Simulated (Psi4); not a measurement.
**DSD-PBEP86/cc-pVDZ (density fitting for correlation) run of CH4F2Si (SMILES C[SiH](F)F)**

Aim: the vertical singlet–triplet gap of CH4F2Si at DSD-PBEP86/cc-pVDZ (density fitting for correlation), from 2 runs. 

The calculation is run with Psi4 1.11.

1 further run of the same task is left out (it didn't finish).

## (1) Starting point

CH4F2Si has 8 atoms, charge 0, and is taken as a singlet. As SMILES, `C[SiH](F)F`. Geometry: relaxed at PBE0-D4/def2-TZVP.

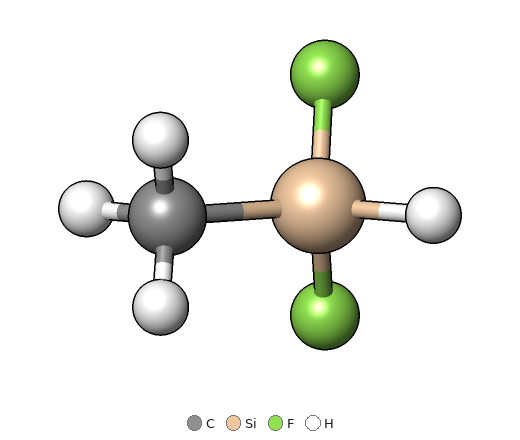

The structure, seen from a chosen angle (carbon grey, silicon light orange, fluorine green, hydrogen white).

## (2) The energy at DSD-PBEP86/cc-pVDZ (density fitting for correlation)

File job.py:

```python
import psi4

psi4.set_memory(2200000000)
psi4.set_num_threads(1)
psi4.core.set_output_file('output.dat', False)

m = psi4.geometry("""
C     -0.387100     0.881700    -0.174700
Si     0.329300    -0.775200     0.180600
F      1.916300    -0.678300     0.226700
F     -0.035400    -1.783900    -0.994000
H     -0.013400     1.269000    -1.125400
H     -0.122700     1.591000     0.613300
H     -1.476800     0.824400    -0.231400
H     -0.118100    -1.385700     1.449000
units angstrom
symmetry c1
no_reorient
no_com
""")

psi4.set_options({
    'basis': 'cc-pVDZ',
    'reference': 'rks',
    'puream': True,
    'e_convergence': 1e-09,
    'd_convergence': 1e-08,
    'scf_type': 'pk',
    'dft_radial_points': 99,
    'dft_spherical_points': 590,
    'num_frozen_docc': 8,
})

result, w = psi4.energy("dsd-pbep86", molecule=m, return_wfn=True)
print('E =', round(result, 9))
```

Command:

```console
python job.py
```

output.dat:

```text
[...]
  Running in c1 symmetry.
[...]
  Nuclear repulsion =  183.047944540804394
[...]
  Multiplicity = 1
[...]
  Nalpha       = 21
  Nbeta        = 21
[...]
    Number of basis functions: 80
[...]
   @RKS iter   1:  -528.67845286296483   -6.60047e-01   6.58131e-03 ADIIS/DIIS
[...]
   @RKS iter  10:  -528.79881213587942   -3.63798e-12   3.14838e-09 DIIS
[...]
    Orbital Energies [Eh]
    ---------------------
    Doubly Occupied:
       1A    -67.936918     2A    -25.733499     3A    -25.733497
       4A    -10.866501     5A     -5.916166     6A     -4.108828
       7A     -4.106802     8A     -4.104279     9A     -1.471406
      10A     -1.451431    11A     -0.893685    12A     -0.712327
      13A     -0.635168    14A     -0.619294    15A     -0.608682
      16A     -0.578881    17A     -0.561651    18A     -0.533120
      19A     -0.522019    20A     -0.504787    21A     -0.427989
[...]
  @RKS Final Energy:  -528.79881213587942
   => Energetics <=
    Nuclear Repulsion Energy =            183.0479445408043944
    One-Electron Energy =               -1097.7418118032692291
    Two-Electron Energy =                 399.7939351731777151
    DFT Exchange-Correlation Energy =     -13.8988800465922608
    Empirical Dispersion Energy =           0.0000000000000000
    VV10 Nonlocal Energy =                  0.0000000000000000
    Total Energy =                       -528.7988121358794160
[...]
 Multipole Moments:
 ------------------------------------------------------------------------------------
     Multipole            Electronic (a.u.)      Nuclear  (a.u.)        Total (a.u.)
 ------------------------------------------------------------------------------------
 L = 1.  Multiply by 2.5417464519 to convert [e a0] to [Debye]
 Dipole X            :        -33.6197932           33.0412944           -0.5784988
 Dipole Y            :         48.7047281          -48.0438301            0.6608980
 Dipole Z            :          9.2458463           -8.9195073            0.3263390
 Magnitude           :                                                    0.9369867
[...]
```

Standard output:

```text
E = -529.120568897
```

Run time: 22 s. Hardware: 1 thread of Intel Xeon Platinum 8259CL at 2.50GHz (Skylake/Cascade Lake), shared host; peak memory 1.2 GiB.

## (3) The triplet at the same level

File ch4f2si_ase.py:

```python
import numpy as np
from ase.calculators.psi4 import Psi4
from ase import Atoms

a = Atoms(['C', 'Si', 'F', 'F', 'H', 'H', 'H', 'H'], positions=[
    [-0.387100, 0.881700, -0.174700],
    [0.329300, -0.775200, 0.180600],
    [1.916300, -0.678300, 0.226700],
    [-0.035400, -1.783900, -0.994000],
    [-0.013400, 1.269000, -1.125400],
    [-0.122700, 1.591000, 0.613300],
    [-1.476800, 0.824400, -0.231400],
    [-0.118100, -1.385700, 1.449000],
])
calc = Psi4(atoms=a, method='dsd-pbep86', basis='cc-pVDZ', memory='2200MB', num_threads=1, charge=0, multiplicity=3, label='calc', reference='uks')
calc.psi4.set_options({'puream': True, 'e_convergence': 1e-09, 'd_convergence': 1e-08, 'scf_type': 'pk', 'dft_radial_points': 99, 'dft_spherical_points': 590, 'num_frozen_docc': 8, 'maxiter': 100})
a.calc = calc

print(f'energy: {a.get_potential_energy():.6f} eV')
```

Command:

```console
python ch4f2si_ase.py
```

calc.dat:

```text
[...]
  Running in c1 symmetry.
[...]
  Nuclear repulsion =  183.047944540804366
[...]
  Multiplicity = 3
[...]
  Nalpha       = 22
  Nbeta        = 20
[...]
    Number of basis functions: 80
[...]
   @UKS iter   1:  -528.32310413167681   -3.04699e-01   6.37958e-03 ADIIS/DIIS
[...]
   @UKS iter  28:  -528.45149148219218    9.16657e-10   6.15817e-09 DIIS
[...]
   @S^2 Observed:                2.010257841E+00
[...]
    Orbital Energies [Eh]
    ---------------------
    Alpha Occupied:
       1A    -67.936876     2A    -25.720584     3A    -25.720484
       4A    -10.954062     5A     -5.915001     6A     -4.109893
       7A     -4.107613     8A     -4.104378     9A     -1.462935
      10A     -1.442878    11A     -0.966237    12A     -0.724604
      13A     -0.632857    14A     -0.629496    15A     -0.613113
      16A     -0.584441    17A     -0.579825    18A     -0.562401
      19A     -0.553553    20A     -0.546241    21A     -0.503046
      22A     -0.071768
    Alpha Virtual:
      23A      0.105321    24A      0.135154    25A      0.169357
[...]
  @UKS Final Energy:  -528.45149148219218
   => Energetics <=
    Nuclear Repulsion Energy =            183.0479445408043659
    One-Electron Energy =               -1097.2453727564861765
    Two-Electron Energy =                 399.6236191678822252
    DFT Exchange-Correlation Energy =     -13.8776824343925664
    Empirical Dispersion Energy =           0.0000000000000000
    VV10 Nonlocal Energy =                  0.0000000000000000
    Total Energy =                       -528.4514914821921820
[...]
 Multipole Moments:
 ------------------------------------------------------------------------------------
     Multipole            Electronic (a.u.)      Nuclear  (a.u.)        Total (a.u.)
 ------------------------------------------------------------------------------------
 L = 1.  Multiply by 2.5417464519 to convert [e a0] to [Debye]
 Dipole X            :          3.4242377           -4.2762117           -0.8519739
 Dipole Y            :         -4.4840533            5.7380870            1.2540337
 Dipole Z            :         -1.4178039            1.6399405            0.2221366
 Magnitude           :                                                    1.5322548
[...]
```

On the terminal:

```text
energy: -14388.833753 eV
```

Wall time 47 s (1 thread of Intel Xeon Platinum 8259CL at 2.50GHz (Skylake/Cascade Lake), shared host); peak memory 1.3 GiB.

## (4) What came out

Level: DSD-PBEP86/cc-pVDZ (density fitting for correlation), 8 core orbitals frozen.

```
                                                         quantity          value
                                            singlet: total energy  -529.12057 Eh
                       singlet: HOMO energy (SCF part's orbitals)      -11.65 eV
                       singlet: LUMO energy (SCF part's orbitals)        3.66 eV
                     singlet: HOMO–LUMO gap (SCF part's orbitals)       15.30 eV
                                            triplet: total energy  -528.77989 Eh
triplet: HOMO energy (SCF part's orbitals) (highest over α and β)       -1.95 eV
                                                    triplet: ⟨S²⟩          2.010
                 vertical energy of the triplet above the singlet       9.270 eV
```

**Reading.** At this shape the triplet lies 9.27 eV (214 kcal/mol) above the singlet.
